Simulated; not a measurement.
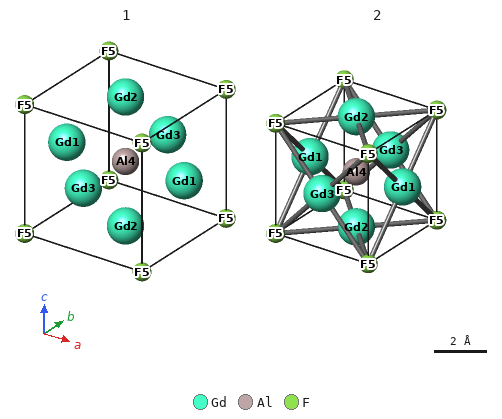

Two geometries of a crystal of Gd$_{3}$AlF (a generated structure, set up in Pmmm) (coarse preliminary run), drawn at one scale. One is the start of a relaxation, the other its converged end. Style: ball-and-stick. Shown: the cell of the calculation, from a free direction.

These are results of an electronic-structure code, DFT PBE, scalar-relativistic, plane waves, PAW, not measurements. (plane-wave cutoff 420 eV; k-point mesh 4 × 4 × 4; occupations gaussian; smearing width 0.1 eV; collinear spin; cell and atoms relaxed; force threshold 0.04 eV/Å; at most 70 steps)

> Which one is relaxed?

Structure 1 is the relaxed one. The atoms keep their places relative to the cell (all moves are under 0.005 Å). The drawn cell changes as follows: a 4.451 → 5.638 Å (+26.7 %), b 4.594 → 5.642 Å (+22.8 %), c 4.837 → 5.660 Å (+17.0 %); the volume changes by +82.1 %. Among the contacts that change: Gd2–F5 3.198 → 3.988 Å, Gd1–Gd3 3.198 → 3.988 Å, Gd1–Gd2 3.286 → 3.994 Å, Gd3–F5 3.286 → 3.994 Å. Within 0.06 Å the space group is Pmmm at the start and Pm-3m at the end; at a tighter tolerance small leftover displacements or strains of the cell lower it. The energy falls by 1393 meV per atom in 9 accepted moves (12 points after the start). All forces vanish by symmetry, so only the cell relaxes. Pressure: 41.79 GPa at the start and 0.06 GPa at the end. The SCF was repeated 3 times at an unchanged geometry on a basis and grid sized afresh for the cell, which shifted the energy by 136 meV per atom at most.

Time and hardware: the PBE cell relaxation behind this (5 atoms in its input) took 8.4 min of wall time on one thread of Arm Neoverse V2, with a peak memory of 0.69 GiB. The command was `dft run input.yaml --threads 1 --pin off --max-ram 2560MiB --backend cpu --events-out ev --progress --plain --runs-dir out`. The host was shared, so the time is rough. The program was a development build.
